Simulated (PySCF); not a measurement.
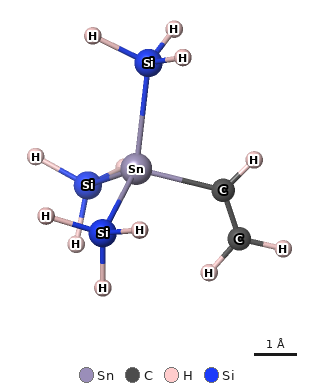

C$_{2}$H$_{12}$Si$_{3}$Sn, before the relaxation. The picture is a ball-and-stick view, seen from a free direction.

The start comes from GFN2-xTB. Its atoms were then displaced at random by about 0.03 Å.

Method: PBE0-D3(BJ)/def2-SVP geometry optimisation, gas phase in PySCF.

```xyz
18

Sn   -0.0463    0.1047   -0.3191
C    -0.1416    0.1472    1.8391
C     0.4073   -0.7485    2.5804
H    -0.5640    0.9631    2.3350
H     1.0177   -1.5856    2.1597
H     0.4169   -0.6908    3.6788
Si    2.4072    0.0899   -0.9405
H     2.9309   -1.2482   -0.8036
H     3.1732    0.9915   -0.0399
H     2.5718    0.4801   -2.3027
Si   -1.3842    2.3413   -0.8398
H    -2.6870    2.3278   -0.2864
H    -1.5577    2.5690   -2.3361
H    -0.7133    3.5160   -0.2927
Si   -1.3048   -2.0242   -0.9898
H    -0.5019   -3.1018   -0.5485
H    -1.4392   -2.0299   -2.4466
H    -2.6414   -2.0846   -0.3696
```

**What does the optimiser find from here?**

After 21 geometry steps the energy has fallen by 12.5 kcal/mol. The largest move after the best rigid fit is that of H9, 0.73 Å. Largest moves by element: H 0.73 Å, Sn 0.22 Å, C 0.22 Å, Si 0.15 Å. Near-neighbour distances that change, for instance: Sn1–Si11 2.658 → 2.567 Å, Si15–H16 1.414 → 1.496 Å, Si11–H12 1.415 → 1.496 Å, Si7–H10 1.427 → 1.496 Å. Among the angles between lasting bonds that change: C2–Sn1–Si11 99.0° → 109.8°, Si7–Sn1–Si15 114.0° → 108.6°, Si7–Sn1–Si11 116.4° → 111.5°. Among other motions, groups turn about Sn1–Si7 by about 25°.

Final geometry:

```xyz
18

Sn   -0.1129    0.1950   -0.1303
C    -0.0885    0.0843    2.0178
C     0.5285   -0.8895    2.6914
H    -0.6127    0.8680    2.5787
H     1.0706   -1.7013    2.1919
H     0.5237   -0.9245    3.7878
Si    2.3150    0.1659   -0.9680
H     3.0462   -0.9828   -0.3477
H     3.0231    1.4327   -0.6067
H     2.3535    0.0041   -2.4547
Si   -1.3406    2.3218   -0.8765
H    -2.7550    2.3059   -0.3896
H    -1.3534    2.4053   -2.3696
H    -0.6666    3.5436   -0.3375
Si   -1.3172   -1.8838   -1.0400
H    -0.7034   -3.1199   -0.4618
H    -1.1985   -1.9485   -2.5299
H    -2.7682   -1.8596   -0.6778
```

The end point in the same view:

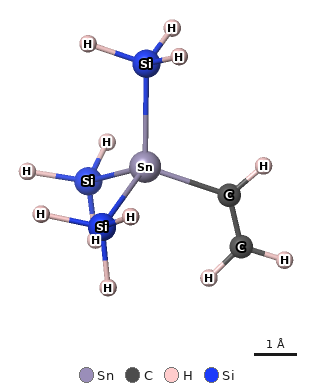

The PBE0-D3(BJ)/def2-SVP geometry optimisation behind this (18 atoms in its input) took 8.2 min (wall time) on one thread of Arm Neoverse V1, with a peak memory of 0.71 GiB. The host was shared with other jobs.
